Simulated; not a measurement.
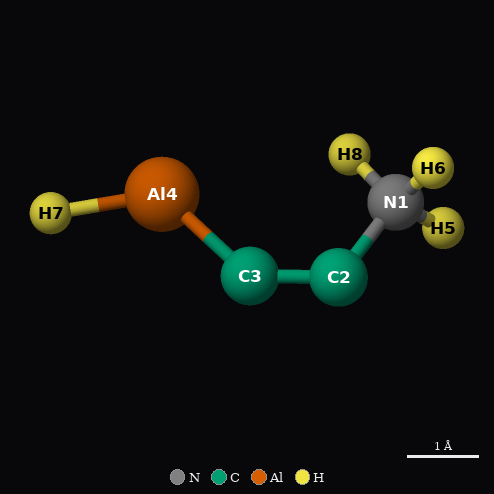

Atoms carry their numbers in the input. The geometry was computed by an optimisation with PBE0-D4/def2-TZVP. No frequency run is at hand to confirm it as a minimum.

Give the bond lengths.

| bond | length (Å) |
| --- | --- |
| N1–C2 | 1.459 |
| N1–H5 | 1.022 |
| N1–H6 | 1.022 |
| N1–H8 | 1.064 |
| C2–C3 | 1.268 |
| C3–Al4 | 1.905 |
| Al4–H7 | 1.604 |

Timing: a run of the PBE0-D4/def2-TZVP calculation behind this (8 atoms in its input) took 28 s on 2 threads of Arm Neoverse V1. The host was shared, and the program was a development build.
